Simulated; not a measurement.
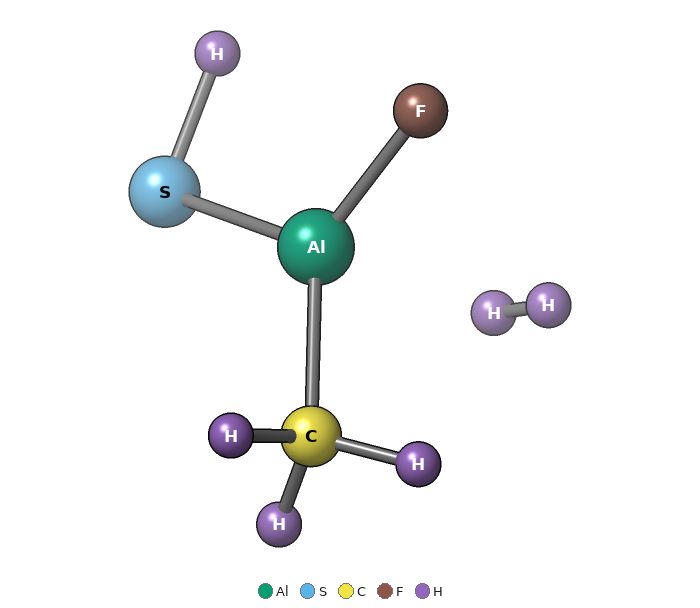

Depth is shown by fading: the farther an atom, the more it takes the colour of the background. The computed structure is the end point of a PBE0-D4/def2-TZVP optimisation.

**List the symmetry elements and name the point group.**

It has no symmetry element but the identity, so the point group is C1. The group has 1 operation. The geometry is chiral, and symmetry allows a dipole moment.

Cost: a run of the PBE0-D4/def2-TZVP calculation behind this (10 atoms in its input) took 45 s of wall time on 4 threads of Arm Neoverse V2. The host was shared, so the time is rough. The program was a development build.
